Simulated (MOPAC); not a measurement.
CH$_{4}$ClFOSi: energy and gradient calculation

The run: energy and gradient calculation of CH$_{4}$ClFOSi. Method and program: MNDO, closed shell (MOPAC 23.2.5).

The geometry comes from this level: GFN2-xTB.

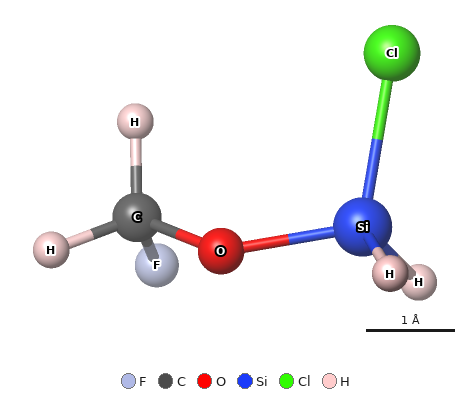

**Figure 1.** The input geometry (ball-and-stick view, seen at a tilt).

Key numbers:

| quantity | value |
| --- | --- |
| outcome | converged |
| total energy | −52.611858 hartree |
| dispersion energy | 0.000000 hartree |
| heat of formation | −166.02 kcal/mol |
| basis functions | 24 |
| largest force | 3.729 eV/Å |
| HOMO | −11.91 eV |
| LUMO | 0.25 eV |
| dipole moment | 1.47 D |
| hardware | 1 thread of Arm Neoverse V2, 24 GiB of memory available, shared host |
| peak memory | 0.11 GiB |

Notes:

MOPAC's energies along a path are heats of formation.

Input file (ch4clfosi.mop):
```
MNDO 1SCF BONDS DISP GRADIENTS AUX(PRECISION=6) THREADS=1
CH4ClFOSi

F -1.228570 1 1.090490 1 1.171190 1
C 0.116210 1 0.971400 1 0.943550 1
O 0.429860 1 -0.284940 1 0.529780 1
Si -0.046620 1 -1.094660 1 -0.809850 1
Cl 0.411650 1 -0.011470 1 -2.439960 1
H 0.621060 1 1.176620 1 1.896700 1
H 0.369400 1 1.732190 1 0.189190 1
H 0.809880 1 -2.253070 1 -0.665170 1
H -1.482860 1 -1.326560 1 -0.815420 1
```

Launched with:
```bash
mopac ch4clfosi.mop
```

Log:
```
MOPAC v23.2.5
MNDO CALCULATION RESULTS

 *  MNDO       - The MNDO Hamiltonian to be used
 *  1SCF       - DO 1 SCF AND THEN STOP
 *  THREADS=1  - MULTI-THREADING NOT USED
 *  AUX        - OUTPUT AUXILIARY INFORMATION
 *  GRADIENTS  - ALL GRADIENTS TO BE PRINTED
 *  DISP       - PRINT DISPERSION AND HYDROGEN BOND ENERGIES
 *  BONDS      - FINAL BOND-ORDER MATRIX TO BE PRINTED
MNDO 1SCF BONDS DISP GRADIENTS AUX(PRECISION=6) THREADS=1
 CH4ClFOSi

   ATOM   CHEMICAL          X               Y               Z
  NUMBER   SYMBOL      (ANGSTROMS)     (ANGSTROMS)     (ANGSTROMS)

     1       F         -1.22857000  *   1.09049000  *   1.17119000  *
     2       C          0.11621000  *   0.97140000  *   0.94355000  *
     3       O          0.42986000  *  -0.28494000  *   0.52978000  *
     4      Si         -0.04662000  *  -1.09466000  *  -0.80985000  *
     5      Cl          0.41165000  *  -0.01147000  *  -2.43996000  *
     6       H          0.62106000  *   1.17662000  *   1.89670000  *
     7       H          0.36940000  *   1.73219000  *   0.18919000  *
     8       H          0.80988000  *  -2.25307000  *  -0.66517000  *
     9       H         -1.48286000  *  -1.32656000  *  -0.81542000  *

          CARTESIAN COORDINATES

    NO.       ATOM           X           Y           Z

     1         F         -1.2286      1.0905      1.1712
     2         C          0.1162      0.9714      0.9435
     3         O          0.4299     -0.2849      0.5298
     4        Si         -0.0466     -1.0947     -0.8099
     5        Cl          0.4117     -0.0115     -2.4400
     6         H          0.6211      1.1766      1.8967
     7         H          0.3694      1.7322      0.1892
     8         H          0.8099     -2.2531     -0.6652
     9         H         -1.4829     -1.3266     -0.8154

           Empirical Formula: C H4 O F Si Cl  =     9 atoms

      MOLECULAR POINT GROUP   :   C1

      RHF CALCULATION, NO. OF DOUBLY OCCUPIED LEVELS = 16

 -------------------------------------------------------------------------------
 MNDO 1SCF BONDS DISP GRADIENTS AUX(PRECISION=6) THREADS=1
 CH4ClFOSi

     1SCF WAS SPECIFIED, SO BFGS WAS NOT USED
     SCF FIELD WAS ACHIEVED

                              MNDO CALCULATION

          FINAL HEAT OF FORMATION =       -166.02118 KCAL/MOL =    -694.63264 KJ/MOL

          TOTAL ENERGY            =     -33014.43948 KCAL/MOL = ELECTRONIC ENERGY + CORE-CORE REPULSION
          ENERGY OF ATOMS         =      32848.41830 KCAL/MOL
                              SUM =       -166.02118 KCAL/MOL
          DISPERSION ENERGY       =          0.00000 KCAL/MOL
                              SUM =       -166.02118 KCAL/MOL = FINAL HEAT OF FORMATION

          TOTAL ENERGY            =      -1431.64160 EV
          ELECTRONIC ENERGY       =      -3794.60174 EV
          CORE-CORE REPULSION     =       2362.96014 EV
          COSMO AREA              =        129.88 SQUARE ANGSTROMS
          COSMO VOLUME            =        121.29 CUBIC ANGSTROMS

          GRADIENT NORM           =        123.55174          =       41.18391 PER ATOM
          IONIZATION POTENTIAL    =         11.911839 EV
          HOMO LUMO ENERGIES (EV) =        -11.912  0.250
          NO. OF FILLED LEVELS    =         16
          MOLECULAR WEIGHT        =        114.5789         POINT GROUP:  C1

          MOLECULAR DIMENSIONS (Angstroms)

            Atom       Atom       Distance
            H     6   Cl     5     4.50134
            H     7    H     8     3.65611
           Cl     5    H     9     2.17365

          SCF CALCULATIONS        =          1

          WALL-CLOCK TIME         =      0.008 SECONDS
          COMPUTATION TIME        =      0.007 SECONDS

          LARGEST ATOMIC GRADIENTS

          Atom     Label                     Cartesian Gradients           Cartesian Coordinates       |Gradient|
                                           X          Y          Z        X          Y          Z

             4      Si                  20.195     74.470    -37.955   -0.04662   -1.09466   -0.80985     85.989
             5      Cl                 -11.224    -24.840     41.872    0.41165   -0.01147   -2.43996     49.962
             2       C                  29.233    -12.468    -16.631    0.11621    0.97140    0.94355     35.869
             9       H                 -32.058     -4.429      1.765   -1.48286   -1.32656   -0.81542     32.411
             6       H                 -20.124     -7.175    -21.415    0.62106    1.17662    1.89670     30.250
             7       H                 -14.638    -19.886     16.999    0.36940    1.73219    0.18919     29.978
             8       H                  20.328    -17.264     13.385    0.80988   -2.25307   -0.66517     29.840
             1       F                  -2.702     13.588      3.699   -1.22857    1.09049    1.17119     14.339
             3       O                  10.992     -1.996     -1.718    0.42986   -0.28494    0.52978     11.303

       FINAL  POINT  AND  DERIVATIVES

   PARAMETER     ATOM    TYPE            VALUE        GRADIENT
      1          1  F    CARTESIAN X    -1.228570     -2.702112  KCAL/ANGSTROM
      2          1  F    CARTESIAN Y     1.090490     13.587798  KCAL/ANGSTROM
      3          1  F    CARTESIAN Z     1.171190      3.698876  KCAL/ANGSTROM
      4          2  C    CARTESIAN X     0.116210     29.232510  KCAL/ANGSTROM
      5          2  C    CARTESIAN Y     0.971400    -12.467892  KCAL/ANGSTROM
      6          2  C    CARTESIAN Z     0.943550    -16.631411  KCAL/ANGSTROM
      7          3  O    CARTESIAN X     0.429860     10.991698  KCAL/ANGSTROM
      8          3  O    CARTESIAN Y    -0.284940     -1.996267  KCAL/ANGSTROM
      9          3  O    CARTESIAN Z     0.529780     -1.717814  KCAL/ANGSTROM
     10          4 Si    CARTESIAN X    -0.046620     20.194605  KCAL/ANGSTROM
     11          4 Si    CARTESIAN Y    -1.094660     74.470048  KCAL/ANGSTROM
     12          4 Si    CARTESIAN Z    -0.809850    -37.954827  KCAL/ANGSTROM
     13          5 Cl    CARTESIAN X     0.411650    -11.224047  KCAL/ANGSTROM
     14          5 Cl    CARTESIAN Y    -0.011470    -24.839699  KCAL/ANGSTROM
     15          5 Cl    CARTESIAN Z    -2.439960     41.871794  KCAL/ANGSTROM
     16          6  H    CARTESIAN X     0.621060    -20.123897  KCAL/ANGSTROM
     17          6  H    CARTESIAN Y     1.176620     -7.174852  KCAL/ANGSTROM
     18          6  H    CARTESIAN Z     1.896700    -21.415481  KCAL/ANGSTROM
     19          7  H    CARTESIAN X     0.369400    -14.638005  KCAL/ANGSTROM
     20          7  H    CARTESIAN Y     1.732190    -19.885842  KCAL/ANGSTROM
     21          7  H    CARTESIAN Z     0.189190     16.999106  KCAL/ANGSTROM
     22          8  H    CARTESIAN X     0.809880     20.327693  KCAL/ANGSTROM
     23          8  H    CARTESIAN Y    -2.253070    -17.264086  KCAL/ANGSTROM
     24          8  H    CARTESIAN Z    -0.665170     13.385048  KCAL/ANGSTROM
     25          9  H    CARTESIAN X    -1.482860    -32.058447  KCAL/ANGSTROM
     26          9  H    CARTESIAN Y    -1.326560     -4.429207  KCAL/ANGSTROM
     27          9  H    CARTESIAN Z    -0.815420      1.764710  KCAL/ANGSTROM

   ATOM   CHEMICAL          X               Y               Z
  NUMBER   SYMBOL      (ANGSTROMS)     (ANGSTROMS)     (ANGSTROMS)

     1       F         -1.22857000  *   1.09049000  *   1.17119000  *
     2       C          0.11621000  *   0.97140000  *   0.94355000  *
     3       O          0.42986000  *  -0.28494000  *   0.52978000  *
     4      Si         -0.04662000  *  -1.09466000  *  -0.80985000  *
     5      Cl          0.41165000  *  -0.01147000  *  -2.43996000  *
     6       H          0.62106000  *   1.17662000  *   1.89670000  *
     7       H          0.36940000  *   1.73219000  *   0.18919000  *
     8       H          0.80988000  *  -2.25307000  *  -0.66517000  *
     9       H         -1.48286000  *  -1.32656000  *  -0.81542000  *

                             CARTESIAN COORDINATES

   1    F       -1.228570000     1.090490000     1.171190000
   2    C        0.116210000     0.971400000     0.943550000
   3    O        0.429860000    -0.284940000     0.529780000
   4   Si       -0.046620000    -1.094660000    -0.809850000
   5   Cl        0.411650000    -0.011470000    -2.439960000
   6    H        0.621060000     1.176620000     1.896700000
   7    H        0.369400000     1.732190000     0.189190000
   8    H        0.809880000    -2.253070000    -0.665170000
   9    H       -1.482860000    -1.326560000    -0.815420000

           Empirical Formula: C H4 O F Si Cl  =     9 atoms

      MOLECULAR POINT GROUP   :   C1

                  EIGENVALUES
 -47.27641 -41.09469 -26.55545 -25.22406 -20.47431 -18.21061 -18.03398 -17.93589
 -15.11118 -14.89201 -14.49260 -13.64420 -13.27255 -12.86494 -12.25838 -11.91184
   0.25011   1.46479   1.58336   2.17399   3.31356   3.91713   4.51262   5.63028

              NET ATOMIC CHARGES AND DIPOLE CONTRIBUTIONS

  ATOM NO.   TYPE          CHARGE      No. of ELECS.   s-Pop       p-Pop
    1          F          -0.278109        7.2781     1.89624     5.38186
    2          C           0.427946        3.5721     1.18673     2.38533
    3          O          -0.650263        6.6503     1.79456     4.85570
    4         Si           1.564875        2.4351     1.02178     1.41334
    5         Cl          -0.498880        7.4989     1.98303     5.51585
    6          H           0.029172        0.9708     0.97083
    7          H          -0.000559        1.0006     1.00056
    8          H          -0.298000        1.2980     1.29800
    9          H          -0.296183        1.2962     1.29618
 DIPOLE           X         Y         Z       TOTAL
 POINT-CHG.     0.237    -1.498     0.857     1.742
 HYBRID         0.108     0.441     0.097     0.465
 SUM            0.345    -1.057     0.954     1.465

          ATOMIC ORBITAL ELECTRON POPULATIONS

     Atom    s        px        py        pz
    1  F   1.89624   1.45489   1.96446   1.96251
    2  C   1.18673   0.69762   0.77835   0.90936
    3  O   1.79456   1.83102   1.36870   1.65598
    4 Si   1.02178   0.51791   0.48091   0.41452
    5 Cl   1.98303   1.96445   1.86058   1.69083
    6  H   0.97083
    7  H   1.00056
    8  H   1.29800
    9  H   1.29618

          BONDING CONTRIBUTION OF EACH M.O.

  0.9283  0.7832  1.2905  0.3549  1.4207  1.1973  1.1845  1.2618  0.4811  0.5985
  1.0171  0.8815  0.2657  0.4904  1.0266  1.1816 -1.7198 -1.8761 -1.5030 -1.5352
 -1.9902 -2.0196 -1.9065 -1.8134

            (VALENCIES)   BOND ORDERS

     1  F     (0.993)     2  C 0.905     3  O 0.045     7  H 0.020     6  H 0.017

     2  C     (3.774)     3  O 0.968     6  H 0.941     7  H 0.932     1  F 0.905     4 Si 0.019

     3  O     (1.861)     2  C 0.968     4 Si 0.761     1  F 0.045     7  H 0.026     5 Cl 0.023     9  H 0.017
                          8  H 0.012     6  H 0.010

     4 Si     (3.133)     8  H 0.822     9  H 0.817     3  O 0.761     5 Cl 0.696     2  C 0.019     6  H 0.012

     5 Cl     (0.780)     4 Si 0.696     9  H 0.033     8  H 0.026     3  O 0.023

     6  H     (0.999)     2  C 0.941     7  H 0.019     1  F 0.017     4 Si 0.012     3  O 0.010

     7  H     (1.000)     2  C 0.932     3  O 0.026     1  F 0.020     6  H 0.019

     8  H     (0.911)     4 Si 0.822     9  H 0.043     5 Cl 0.026     3  O 0.012

     9  H     (0.912)     4 Si 0.817     8  H 0.043     5 Cl 0.033     3  O 0.017

 *                    *
 * JOB ENDED NORMALLY *
 *                    *

 TOTAL JOB TIME:             0.02 SECONDS

 == MOPAC DONE ==
```

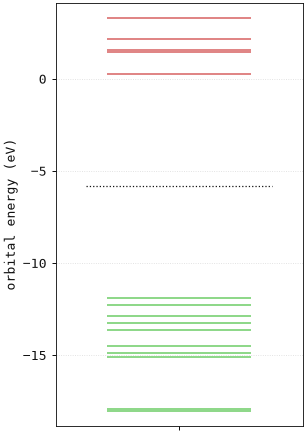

**Figure 2.** Orbital energies near the frontier; the dotted line parts filled from empty levels, and levels within 0.02 eV of each other stand side by side. Highest filled −11.91 eV, lowest empty 0.25 eV, 12.16 eV apart.
